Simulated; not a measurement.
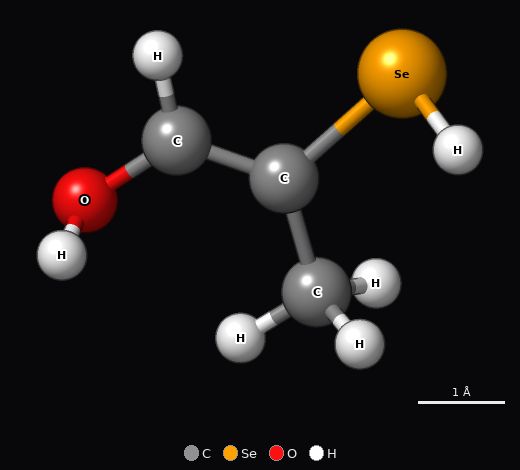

**Figure 1.** The starting structure (ball-and-stick view, seen at a tilt). Bond lengths as drawn: C–C 1.34 to 1.49 Å, C–H 1.10 Å, C–O 1.37 Å, C–Se 1.91 Å, H–O 0.96 Å and H–Se 1.47 Å.

**C3H6OSe: molecular dynamics (part 1 of 5)**

System: C3H6OSe.
Method: RKS PBE0-D4/def2-SVP.

It belongs to a series of runs on one base structure; here: dynamics from the highest image of the converged band.

**Input**
```yaml
crystal:
  periodic: [false, false, false]
  atoms:
    - { symbol: C, position_ang: [-0.998796, 0.112715, 0.737869] }
    - { symbol: C, position_ang: [0.276545, -0.329515, 0.102145] }
    - { symbol: Se, position_ang: [1.505656, -1.370231, 1.13385] }
    - { symbol: C, position_ang: [0.581327, -0.13078, -1.189507] }
    - { symbol: O, position_ang: [-0.27505, 0.443966, -2.084426] }
    - { symbol: H, position_ang: [-0.813016, 0.83543, 1.550383] }
    - { symbol: H, position_ang: [-1.529169, -0.741807, 1.185976] }
    - { symbol: H, position_ang: [-1.654607, 0.582671, -0.009324] }
    - { symbol: H, position_ang: [1.663719, -0.375471, 2.211019] }
    - { symbol: H, position_ang: [1.531778, -0.487647, -1.607539] }
    - { symbol: H, position_ang: [-0.223089, 1.403569, -2.009846] }
basis:
  gaussian: { orbitals: def2-SVP }
hamiltonian:
  xc: pbe0
  dispersion: d4
md:
  timestep: 0.5
  n_steps: 200
  ensemble: nve
  temperature: 100.0
  initial_velocities: maxwell_boltzmann
  seed: 4542
```

Machine: 2 threads of Intel Xeon (Granite Rapids), 16 GiB of memory available, shared host.

Launch command:
```bash
dft run input.yaml --threads 2 --pin off --max-ram 3072MiB --backend cpu --events-out ev --progress --plain --runs-dir out
```

**What the program printed**
```
Engine: dft, x86_64-unknown-linux-gnu
Functional definition: PBE0
  parameter a = 0.25
  parameter kappa = 0.804
  parameter beta = 0.06672455060314922
  exchange = (1 - a)*pbe_x(kappa = kappa, mu = beta*pi^2/3) + a*exact_x
  correlation = pbe_c(beta = beta)
1300 factors; integrals over basis functions are off by at most 3.1e-4 eV
mean field evaluation 1: about -70573.0269 eV, gradient 5.1e1 eV
mean field evaluation 2: about -70569.8094 eV, gradient 6.3e1 eV
mean field evaluation 4: about -70578.9502 eV, gradient 2.9e0 eV
mean field evaluation 8: about -70578.9969 eV, gradient 8.7e-2 eV
mean field evaluation 16: about -70578.9969 eV, gradient 1.9e-5 eV
mean field -70578.99686559 eV, -2593.7302946481 hartree, gradient 1.9e-5 eV, S^2 0.000000; 0 other end points of the search recorded, 0 dependent functions left out
the calculation of the forces begins
reference -70578.99688947 eV, -2593.7302955257 hartree; 33, 33 occupied and 85, 85 virtual orbitals, 1300 factors
md step     0: t =     0.00 fs  T =   100.0 K  F+E_penalty+E_count = -70579.20181616 eV  E_kin = 0.116334 eV  conserved = -70579.08548216 eV  (27 SCF iters)
these checks for a lower state are left out or cut short: starts, cluster_reference, orbital_swaps, neighbouring_geometries, increment
1300 factors; integrals over basis functions are off by at most 3.2e-4 eV
mean field -70578.99395498 eV, -2593.7301876852 hartree, gradient 1.1e-5 eV, S^2 0.000000; 0 other end points of the search recorded, 0 dependent functions left out
the calculation of the forces begins
reference -70578.99397885 eV, -2593.7301885625 hartree; 33, 33 occupied and 85, 85 virtual orbitals, 1300 factors
md step     1: t =     0.50 fs  T =    97.6 K  F+E_penalty+E_count = -70579.19895954 eV  E_kin = 0.113543 eV  conserved = -70579.08541673 eV  (30 SCF iters)
[... from here on the SCF iterations and repeated set-up lines of each step are left out, up to the last step ...]
md step     2: t =     1.00 fs  T =    91.4 K  F+E_penalty+E_count = -70579.19164925 eV  E_kin = 0.106371 eV  conserved = -70579.08527788 eV  (25 SCF iters)
md step     3: t =     1.50 fs  T =    83.3 K  F+E_penalty+E_count = -70579.18201969 eV  E_kin = 0.096898 eV  conserved = -70579.08512196 eV  (25 SCF iters)
md step     4: t =     2.00 fs  T =    75.2 K  F+E_penalty+E_count = -70579.17249062 eV  E_kin = 0.087485 eV  conserved = -70579.08500561 eV  (24 SCF iters)
md step     5: t =     2.50 fs  T =    68.7 K  F+E_penalty+E_count = -70579.16487823 eV  E_kin = 0.079912 eV  conserved = -70579.08496588 eV  (24 SCF iters)
md step     6: t =     3.00 fs  T =    64.3 K  F+E_penalty+E_count = -70579.15980848 eV  E_kin = 0.074800 eV  conserved = -70579.08500850 eV  (24 SCF iters)
md step     7: t =     3.50 fs  T =    61.5 K  F+E_penalty+E_count = -70579.15662037 eV  E_kin = 0.071512 eV  conserved = -70579.08510837 eV  (25 SCF iters)
md step     8: t =     4.00 fs  T =    58.9 K  F+E_penalty+E_count = -70579.15378186 eV  E_kin = 0.068568 eV  conserved = -70579.08521419 eV  (24 SCF iters)
md step     9: t =     4.50 fs  T =    55.4 K  F+E_penalty+E_count = -70579.14968783 eV  E_kin = 0.064418 eV  conserved = -70579.08526976 eV  (25 SCF iters)
md step    10: t =     5.00 fs  T =    50.1 K  F+E_penalty+E_count = -70579.14351872 eV  E_kin = 0.058277 eV  conserved = -70579.08524140 eV  (24 SCF iters)
md step    11: t =     5.50 fs  T =    43.5 K  F+E_penalty+E_count = -70579.13574861 eV  E_kin = 0.050610 eV  conserved = -70579.08513845 eV  (24 SCF iters)
md step    12: t =     6.00 fs  T =    36.9 K  F+E_penalty+E_count = -70579.12798749 eV  E_kin = 0.042974 eV  conserved = -70579.08501313 eV  (25 SCF iters)
md step    13: t =     6.50 fs  T =    32.0 K  F+E_penalty+E_count = -70579.12217721 eV  E_kin = 0.037246 eV  conserved = -70579.08493105 eV  (25 SCF iters)
md step    14: t =     7.00 fs  T =    29.8 K  F+E_penalty+E_count = -70579.11959480 eV  E_kin = 0.034666 eV  conserved = -70579.08492902 eV  (25 SCF iters)
md step    15: t =     7.50 fs  T =    30.3 K  F+E_penalty+E_count = -70579.12029009 eV  E_kin = 0.035296 eV  conserved = -70579.08499373 eV  (25 SCF iters)
md step    16: t =     8.00 fs  T =    32.8 K  F+E_penalty+E_count = -70579.12327468 eV  E_kin = 0.038197 eV  conserved = -70579.08507809 eV  (25 SCF iters)
md step    17: t =     8.50 fs  T =    36.2 K  F+E_penalty+E_count = -70579.12722892 eV  E_kin = 0.042092 eV  conserved = -70579.08513725 eV  (24 SCF iters)
md step    18: t =     9.00 fs  T =    39.6 K  F+E_penalty+E_count = -70579.13119554 eV  E_kin = 0.046042 eV  conserved = -70579.08515328 eV  (25 SCF iters)
md step    19: t =     9.50 fs  T =    42.8 K  F+E_penalty+E_count = -70579.13487846 eV  E_kin = 0.049743 eV  conserved = -70579.08513575 eV  (25 SCF iters)
md step    20: t =    10.00 fs  T =    45.9 K  F+E_penalty+E_count = -70579.13851626 eV  E_kin = 0.053409 eV  conserved = -70579.08510763 eV  (25 SCF iters)
md step    21: t =    10.50 fs  T =    49.4 K  F+E_penalty+E_count = -70579.14253190 eV  E_kin = 0.057441 eV  conserved = -70579.08509092 eV  (27 SCF iters)
md step    22: t =    11.00 fs  T =    53.4 K  F+E_penalty+E_count = -70579.14718259 eV  E_kin = 0.062084 eV  conserved = -70579.08509880 eV  (25 SCF iters)
md step    23: t =    11.50 fs  T =    57.8 K  F+E_penalty+E_count = -70579.15234449 eV  E_kin = 0.067211 eV  conserved = -70579.08513302 eV  (26 SCF iters)
md step    24: t =    12.00 fs  T =    62.1 K  F+E_penalty+E_count = -70579.15748286 eV  E_kin = 0.072299 eV  conserved = -70579.08518385 eV  (24 SCF iters)
md step    25: t =    12.50 fs  T =    65.8 K  F+E_penalty+E_count = -70579.16181014 eV  E_kin = 0.076578 eV  conserved = -70579.08523194 eV  (24 SCF iters)
md step    26: t =    13.00 fs  T =    68.2 K  F+E_penalty+E_count = -70579.16459719 eV  E_kin = 0.079343 eV  conserved = -70579.08525394 eV  (26 SCF iters)
md step    27: t =    13.50 fs  T =    69.0 K  F+E_penalty+E_count = -70579.16553456 eV  E_kin = 0.080300 eV  conserved = -70579.08523486 eV  (26 SCF iters)
md step    28: t =    14.00 fs  T =    68.6 K  F+E_penalty+E_count = -70579.16494815 eV  E_kin = 0.079766 eV  conserved = -70579.08518240 eV  (26 SCF iters)
md step    29: t =    14.50 fs  T =    67.5 K  F+E_penalty+E_count = -70579.16366012 eV  E_kin = 0.078530 eV  conserved = -70579.08512999 eV  (26 SCF iters)
md step    30: t =    15.00 fs  T =    66.5 K  F+E_penalty+E_count = -70579.16246853 eV  E_kin = 0.077350 eV  conserved = -70579.08511851 eV  (26 SCF iters)
md step    31: t =    15.50 fs  T =    65.7 K  F+E_penalty+E_count = -70579.16154086 eV  E_kin = 0.076378 eV  conserved = -70579.08516263 eV  (25 SCF iters)
md step    32: t =    16.00 fs  T =    64.4 K  F+E_penalty+E_count = -70579.16020226 eV  E_kin = 0.074968 eV  conserved = -70579.08523421 eV  (25 SCF iters)
md step    33: t =    16.50 fs  T =    62.0 K  F+E_penalty+E_count = -70579.15735878 eV  E_kin = 0.072078 eV  conserved = -70579.08528070 eV  (25 SCF iters)
md step    34: t =    17.00 fs  T =    57.6 K  F+E_penalty+E_count = -70579.15229374 eV  E_kin = 0.067032 eV  conserved = -70579.08526177 eV  (26 SCF iters)
md step    35: t =    17.50 fs  T =    51.7 K  F+E_penalty+E_count = -70579.14528441 eV  E_kin = 0.060109 eV  conserved = -70579.08517588 eV  (25 SCF iters)
md step    36: t =    18.00 fs  T =    45.2 K  F+E_penalty+E_count = -70579.13763960 eV  E_kin = 0.052582 eV  conserved = -70579.08505800 eV  (25 SCF iters)
md step    37: t =    18.50 fs  T =    39.7 K  F+E_penalty+E_count = -70579.13117307 eV  E_kin = 0.046215 eV  conserved = -70579.08495848 eV  (25 SCF iters)
md step    38: t =    19.00 fs  T =    36.5 K  F+E_penalty+E_count = -70579.12742839 eV  E_kin = 0.042510 eV  conserved = -70579.08491815 eV  (25 SCF iters)
md step    39: t =    19.50 fs  T =    36.2 K  F+E_penalty+E_count = -70579.12703004 eV  E_kin = 0.042075 eV  conserved = -70579.08495473 eV  (25 SCF iters)
md step    40: t =    20.00 fs  T =    38.1 K  F+E_penalty+E_count = -70579.12940288 eV  E_kin = 0.044346 eV  conserved = -70579.08505698 eV  (25 SCF iters)
md step    41: t =    20.50 fs  T =    41.1 K  F+E_penalty+E_count = -70579.13294729 eV  E_kin = 0.047758 eV  conserved = -70579.08518881 eV  (25 SCF iters)
md step    42: t =    21.00 fs  T =    43.2 K  F+E_penalty+E_count = -70579.13561259 eV  E_kin = 0.050314 eV  conserved = -70579.08529904 eV  (25 SCF iters)
md step    43: t =    21.50 fs  T =    43.3 K  F+E_penalty+E_count = -70579.13570419 eV  E_kin = 0.050366 eV  conserved = -70579.08533830 eV  (28 SCF iters)
md step    44: t =    22.00 fs  T =    40.7 K  F+E_penalty+E_count = -70579.13265231 eV  E_kin = 0.047372 eV  conserved = -70579.08528041 eV  (26 SCF iters)
md step    45: t =    22.50 fs  T =    36.3 K  F+E_penalty+E_count = -70579.12739835 eV  E_kin = 0.042256 eV  conserved = -70579.08514243 eV  (26 SCF iters)
md step    46: t =    23.00 fs  T =    31.9 K  F+E_penalty+E_count = -70579.12210538 eV  E_kin = 0.037119 eV  conserved = -70579.08498673 eV  (25 SCF iters)
md step    47: t =    23.50 fs  T =    29.5 K  F+E_penalty+E_count = -70579.11918550 eV  E_kin = 0.034292 eV  conserved = -70579.08489326 eV  (25 SCF iters)
md step    48: t =    24.00 fs  T =    30.2 K  F+E_penalty+E_count = -70579.12007952 eV  E_kin = 0.035167 eV  conserved = -70579.08491217 eV  (24 SCF iters)
md step    49: t =    24.50 fs  T =    33.9 K  F+E_penalty+E_count = -70579.12449541 eV  E_kin = 0.039463 eV  conserved = -70579.08503191 eV  (25 SCF iters)
md step    50: t =    25.00 fs  T =    39.0 K  F+E_penalty+E_count = -70579.13058276 eV  E_kin = 0.045395 eV  conserved = -70579.08518806 eV  (24 SCF iters)
md step    51: t =    25.50 fs  T =    43.5 K  F+E_penalty+E_count = -70579.13590847 eV  E_kin = 0.050603 eV  conserved = -70579.08530573 eV  (25 SCF iters)
md step    52: t =    26.00 fs  T =    45.8 K  F+E_penalty+E_count = -70579.13860970 eV  E_kin = 0.053270 eV  conserved = -70579.08533989 eV  (25 SCF iters)
md step    53: t =    26.50 fs  T =    45.4 K  F+E_penalty+E_count = -70579.13811026 eV  E_kin = 0.052821 eV  conserved = -70579.08528890 eV  (24 SCF iters)
md step    54: t =    27.00 fs  T =    43.0 K  F+E_penalty+E_count = -70579.13516664 eV  E_kin = 0.049982 eV  conserved = -70579.08518501 eV  (24 SCF iters)
md step    55: t =    27.50 fs  T =    39.8 K  F+E_penalty+E_count = -70579.13137987 eV  E_kin = 0.046306 eV  conserved = -70579.08507387 eV  (24 SCF iters)
md step    56: t =    28.00 fs  T =    37.4 K  F+E_penalty+E_count = -70579.12847868 eV  E_kin = 0.043481 eV  conserved = -70579.08499736 eV  (25 SCF iters)
md step    57: t =    28.50 fs  T =    36.7 K  F+E_penalty+E_count = -70579.12765922 eV  E_kin = 0.042679 eV  conserved = -70579.08498032 eV  (24 SCF iters)
md step    58: t =    29.00 fs  T =    38.0 K  F+E_penalty+E_count = -70579.12919047 eV  E_kin = 0.044167 eV  conserved = -70579.08502391 eV  (25 SCF iters)
md step    59: t =    29.50 fs  T =    40.7 K  F+E_penalty+E_count = -70579.13240085 eV  E_kin = 0.047297 eV  conserved = -70579.08510430 eV  (25 SCF iters)
md step    60: t =    30.00 fs  T =    43.7 K  F+E_penalty+E_count = -70579.13605769 eV  E_kin = 0.050877 eV  conserved = -70579.08518062 eV  (24 SCF iters)
md step    61: t =    30.50 fs  T =    46.2 K  F+E_penalty+E_count = -70579.13900366 eV  E_kin = 0.053790 eV  conserved = -70579.08521328 eV  (25 SCF iters)
md step    62: t =    31.00 fs  T =    47.8 K  F+E_penalty+E_count = -70579.14075806 eV  E_kin = 0.055571 eV  conserved = -70579.08518748 eV  (25 SCF iters)
md step    63: t =    31.50 fs  T =    48.7 K  F+E_penalty+E_count = -70579.14173044 eV  E_kin = 0.056605 eV  conserved = -70579.08512565 eV  (25 SCF iters)
md step    64: t =    32.00 fs  T =    49.7 K  F+E_penalty+E_count = -70579.14286876 eV  E_kin = 0.057793 eV  conserved = -70579.08507545 eV  (25 SCF iters)
md step    65: t =    32.50 fs  T =    51.5 K  F+E_penalty+E_count = -70579.14494068 eV  E_kin = 0.059866 eV  conserved = -70579.08507492 eV  (24 SCF iters)
md step    66: t =    33.00 fs  T =    54.0 K  F+E_penalty+E_count = -70579.14796238 eV  E_kin = 0.062839 eV  conserved = -70579.08512369 eV  (28 SCF iters)
md step    67: t =    33.50 fs  T =    56.7 K  F+E_penalty+E_count = -70579.15119707 eV  E_kin = 0.066010 eV  conserved = -70579.08518669 eV  (25 SCF iters)
md step    68: t =    34.00 fs  T =    58.8 K  F+E_penalty+E_count = -70579.15367827 eV  E_kin = 0.068455 eV  conserved = -70579.08522325 eV  (25 SCF iters)
md step    69: t =    34.50 fs  T =    59.8 K  F+E_penalty+E_count = -70579.15482018 eV  E_kin = 0.069603 eV  conserved = -70579.08521712 eV  (25 SCF iters)
md step    70: t =    35.00 fs  T =    59.7 K  F+E_penalty+E_count = -70579.15468671 eV  E_kin = 0.069507 eV  conserved = -70579.08517973 eV  (25 SCF iters)
md step    71: t =    35.50 fs  T =    59.1 K  F+E_penalty+E_count = -70579.15383410 eV  E_kin = 0.068697 eV  conserved = -70579.08513678 eV  (24 SCF iters)
md step    72: t =    36.00 fs  T =    58.3 K  F+E_penalty+E_count = -70579.15292178 eV  E_kin = 0.067810 eV  conserved = -70579.08511134 eV  (24 SCF iters)
md step    73: t =    36.50 fs  T =    57.8 K  F+E_penalty+E_count = -70579.15234660 eV  E_kin = 0.067232 eV  conserved = -70579.08511493 eV  (23 SCF iters)
md step    74: t =    37.00 fs  T =    57.5 K  F+E_penalty+E_count = -70579.15205225 eV  E_kin = 0.066906 eV  conserved = -70579.08514603 eV  (25 SCF iters)
md step    75: t =    37.50 fs  T =    57.0 K  F+E_penalty+E_count = -70579.15155110 eV  E_kin = 0.066360 eV  conserved = -70579.08519134 eV  (24 SCF iters)
md step    76: t =    38.00 fs  T =    55.8 K  F+E_penalty+E_count = -70579.15013901 eV  E_kin = 0.064910 eV  conserved = -70579.08522871 eV  (25 SCF iters)
md step    77: t =    38.50 fs  T =    53.3 K  F+E_penalty+E_count = -70579.14725194 eV  E_kin = 0.062019 eV  conserved = -70579.08523286 eV  (25 SCF iters)
md step    78: t =    39.00 fs  T =    49.6 K  F+E_penalty+E_count = -70579.14286244 eV  E_kin = 0.057675 eV  conserved = -70579.08518715 eV  (25 SCF iters)
md step    79: t =    39.50 fs  T =    45.2 K  F+E_penalty+E_count = -70579.13772653 eV  E_kin = 0.052629 eV  conserved = -70579.08509758 eV  (26 SCF iters)
md step    80: t =    40.00 fs  T =    41.5 K  F+E_penalty+E_count = -70579.13325933 eV  E_kin = 0.048257 eV  conserved = -70579.08500201 eV  (24 SCF iters)
md step    81: t =    40.50 fs  T =    39.5 K  F+E_penalty+E_count = -70579.13094012 eV  E_kin = 0.045985 eV  conserved = -70579.08495514 eV  (25 SCF iters)
md step    82: t =    41.00 fs  T =    40.0 K  F+E_penalty+E_count = -70579.13148110 eV  E_kin = 0.046488 eV  conserved = -70579.08499317 eV  (23 SCF iters)
md step    83: t =    41.50 fs  T =    42.3 K  F+E_penalty+E_count = -70579.13428519 eV  E_kin = 0.049181 eV  conserved = -70579.08510438 eV  (24 SCF iters)
md step    84: t =    42.00 fs  T =    45.0 K  F+E_penalty+E_count = -70579.13763523 eV  E_kin = 0.052404 eV  conserved = -70579.08523078 eV  (24 SCF iters)
md step    85: t =    42.50 fs  T =    46.7 K  F+E_penalty+E_count = -70579.13957533 eV  E_kin = 0.054271 eV  conserved = -70579.08530483 eV  (25 SCF iters)
md step    86: t =    43.00 fs  T =    46.1 K  F+E_penalty+E_count = -70579.13894685 eV  E_kin = 0.053658 eV  conserved = -70579.08528885 eV  (25 SCF iters)
md step    87: t =    43.50 fs  T =    43.7 K  F+E_penalty+E_count = -70579.13597732 eV  E_kin = 0.050786 eV  conserved = -70579.08519177 eV  (25 SCF iters)
md step    88: t =    44.00 fs  T =    40.5 K  F+E_penalty+E_count = -70579.13215866 eV  E_kin = 0.047100 eV  conserved = -70579.08505830 eV  (23 SCF iters)
md step    89: t =    44.50 fs  T =    38.4 K  F+E_penalty+E_count = -70579.12956141 eV  E_kin = 0.044616 eV  conserved = -70579.08494507 eV  (28 SCF iters)
md step    90: t =    45.00 fs  T =    38.7 K  F+E_penalty+E_count = -70579.12994688 eV  E_kin = 0.045048 eV  conserved = -70579.08489864 eV  (23 SCF iters)
md step    91: t =    45.50 fs  T =    42.2 K  F+E_penalty+E_count = -70579.13403650 eV  E_kin = 0.049098 eV  conserved = -70579.08493891 eV  (24 SCF iters)
md step    92: t =    46.00 fs  T =    48.3 K  F+E_penalty+E_count = -70579.14119452 eV  E_kin = 0.056141 eV  conserved = -70579.08505345 eV  (25 SCF iters)
md step    93: t =    46.50 fs  T =    55.4 K  F+E_penalty+E_count = -70579.14962646 eV  E_kin = 0.064426 eV  conserved = -70579.08520062 eV  (25 SCF iters)
md step    94: t =    47.00 fs  T =    61.6 K  F+E_penalty+E_count = -70579.15704047 eV  E_kin = 0.071718 eV  conserved = -70579.08532199 eV  (24 SCF iters)
md step    95: t =    47.50 fs  T =    65.5 K  F+E_penalty+E_count = -70579.16155858 eV  E_kin = 0.076193 eV  conserved = -70579.08536549 eV  (31 SCF iters)
md step    96: t =    48.00 fs  T =    66.4 K  F+E_penalty+E_count = -70579.16251995 eV  E_kin = 0.077209 eV  conserved = -70579.08531081 eV  (30 SCF iters)
md step    97: t =    48.50 fs  T =    65.0 K  F+E_penalty+E_count = -70579.16077930 eV  E_kin = 0.075594 eV  conserved = -70579.08518573 eV  (24 SCF iters)
md step    98: t =    49.00 fs  T =    62.9 K  F+E_penalty+E_count = -70579.15826620 eV  E_kin = 0.073209 eV  conserved = -70579.08505690 eV  (24 SCF iters)
md step    99: t =    49.50 fs  T =    61.9 K  F+E_penalty+E_count = -70579.15696540 eV  E_kin = 0.071974 eV  conserved = -70579.08499189 eV  (25 SCF iters)
md step   100: t =    50.00 fs  T =    62.6 K  F+E_penalty+E_count = -70579.15789127 eV  E_kin = 0.072875 eV  conserved = -70579.08501672 eV  (25 SCF iters)
md step   101: t =    50.50 fs  T =    65.0 K  F+E_penalty+E_count = -70579.16068517 eV  E_kin = 0.075582 eV  conserved = -70579.08510357 eV  (25 SCF iters)
md step   102: t =    51.00 fs  T =    67.8 K  F+E_penalty+E_count = -70579.16402787 eV  E_kin = 0.078832 eV  conserved = -70579.08519588 eV  (25 SCF iters)
md step   103: t =    51.50 fs  T =    69.8 K  F+E_penalty+E_count = -70579.16649599 eV  E_kin = 0.081249 eV  conserved = -70579.08524706 eV  (30 SCF iters)
md step   104: t =    52.00 fs  T =    70.5 K  F+E_penalty+E_count = -70579.16728249 eV  E_kin = 0.082039 eV  conserved = -70579.08524302 eV  (31 SCF iters)
md step   105: t =    52.50 fs  T =    69.8 K  F+E_penalty+E_count = -70579.16643540 eV  E_kin = 0.081237 eV  conserved = -70579.08519856 eV  (31 SCF iters)
md step   106: t =    53.00 fs  T =    68.3 K  F+E_penalty+E_count = -70579.16464418 eV  E_kin = 0.079503 eV  conserved = -70579.08514144 eV  (25 SCF iters)
md step   107: t =    53.50 fs  T =    66.8 K  F+E_penalty+E_count = -70579.16280811 eV  E_kin = 0.077710 eV  conserved = -70579.08509772 eV  (25 SCF iters)
md step   108: t =    54.00 fs  T =    65.8 K  F+E_penalty+E_count = -70579.16161959 eV  E_kin = 0.076536 eV  conserved = -70579.08508336 eV  (25 SCF iters)
md step   109: t =    54.50 fs  T =    65.5 K  F+E_penalty+E_count = -70579.16130386 eV  E_kin = 0.076203 eV  conserved = -70579.08510109 eV  (25 SCF iters)
md step   110: t =    55.00 fs  T =    65.7 K  F+E_penalty+E_count = -70579.16157472 eV  E_kin = 0.076435 eV  conserved = -70579.08513969 eV  (31 SCF iters)
md step   111: t =    55.50 fs  T =    65.9 K  F+E_penalty+E_count = -70579.16181861 eV  E_kin = 0.076643 eV  conserved = -70579.08517608 eV  (28 SCF iters)
```

The PBE0-D4/def2-SVP dynamics run behind this (11 atoms in its input) took 7.1 min of wall time on 2 threads of Intel Xeon 6975P-C (Granite Rapids). The machine was shared, and the program was a development build.
